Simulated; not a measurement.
# A vibronic line shape

A model of a colour centre with displaced harmonic modes; the modes are chosen for illustration and stand for no material. The left panel shows three vibrations and how strongly an electronic transition excites each, the right one the spectrum that follows, at 0 K, 4 K and 200 K. The transition without any vibration lies at 2.478 eV (dashed).

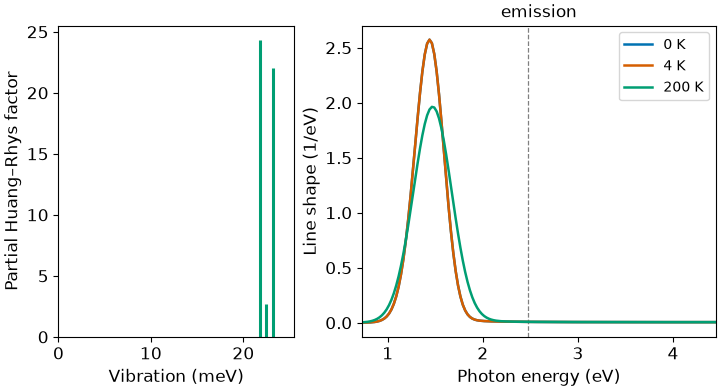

The Huang–Rhys factors add up to 49.00, the mean number of quanta that the transition leaves behind at low temperature. The mode at 21.8 meV carries the largest part of the relaxation energy, which is 1.10 eV in all. At absolute zero the zero-phonon line has a share exp(−49.00) = 5.2 × 10⁻²² of the line shape, before the factor of the photon energy that emission and absorption add, so the spectrum is all sideband. From 0 K to 200 K the emission's width at half height goes from 350 to 450 meV.

Unless a measurement is named, the values are calculated.

Run time: 1.6 s on 1 thread of Arm Neoverse N1, shared host (sum-sidebands (post-processing)).
